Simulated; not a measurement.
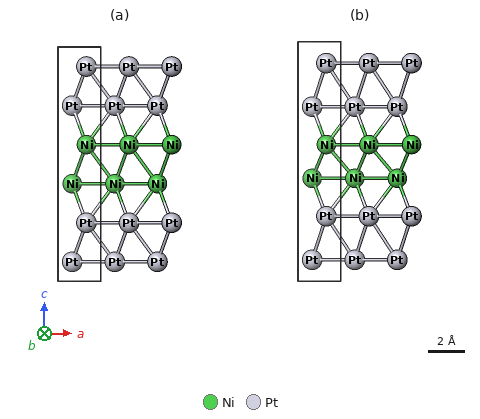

The structure of crystalline NiPt2 (a generated structure, set up in P-3m1) (coarse preliminary run) before (left) and after (right) a relaxation, at one scale.

Style: ball-and-stick. Shown: the cell of the calculation, repeated 3 × 1 × 1 with one cell outlined, along the b axis.

Theory: DFT PBE, scalar-relativistic, plane waves, PAW.

Input
```yaml
crystal:
  lattice:
    - [2.73692001, 0.0, 0.0]
    - [-1.36846, 2.37024226, 0.0]
    - [0.0, 0.0, 13.02588298]
  atoms:
    - { symbol: Ni, position: [0.33333333, 0.66666667, 0.41666667], spin: 2.0 }
    - { symbol: Ni, position: [0.66666667, 0.33333333, 0.58333333], spin: 2.0 }
    - { symbol: Pt, position: [0.33333333, 0.66666667, 0.75] }
    - { symbol: Pt, position: [0.33333333, 0.66666667, 0.08333333] }
    - { symbol: Pt, position: [0.66666667, 0.33333333, 0.91666667] }
    - { symbol: Pt, position: [0.66666667, 0.33333333, 0.25] }
basis:
  ecutwfc: 420
kpoints:
  mp_grid: { grid: [6, 6, 2] }
hamiltonian:
  xc: pbe
scf:
  occupations: { method: gaussian, width: 0.1 }
  lower_state_search: "off"
output:
  forces: true
  stress: true
  eigenvalues: true
  populations: true
magnetization:
  spin_polarized: true
relax:
  adjacent_minimum: "off"
  f_tol: 0.04
  max_steps: 70
  cell: { stress_tol: 0.4 }
```

Run as
```bash
dft run input.yaml --threads 4 --pin off --max-ram 8192MiB --backend cpu --events-out ev --progress --plain --runs-dir out
```

**Summarise the run.**

The largest moves relative to the cell, 0.29 Å, are those of Pt3 and Pt6. Pt6 goes along +c. Largest moves by element: Pt 0.29 Å, Ni 0.17 Å. The volume changes by +2.0 %, with a = b 2.737 → 2.733 Å (−0.1 %), c 13.026 → 13.328 Å (+2.3 %). Near-neighbour distances that change, for instance: Ni1–Ni2 2.685 → 2.452 Å, Pt3–Pt5 2.685 → 2.890 Å, Pt4–Pt5 2.685 → 2.868 Å, Ni1–Pt6 2.685 → 2.632 Å. The space group stays P-3m1 (No. 164). The energy falls by 148 meV per atom in 4 accepted moves (5 points after the start). The largest force component goes from 2.4 to 0.011 eV/Å. Pressure: 11.65 GPa at the start and −0.05 GPa at the end. The SCF was repeated once at an unchanged geometry on a basis and grid sized afresh for the cell, which shifted the energy by 0.1 meV per atom at most.

Limits of the set-up: the k-point mesh may be coarse for a cell with partly filled bands.

Timing: the PBE cell relaxation behind this (6 atoms in its input) took 48 s (wall time) on 4 threads of Intel Xeon at 2.5 GHz (Skylake/Cascade Lake), with a peak memory of 0.57 GiB. The host was shared, so the time is rough. The program was a development build.
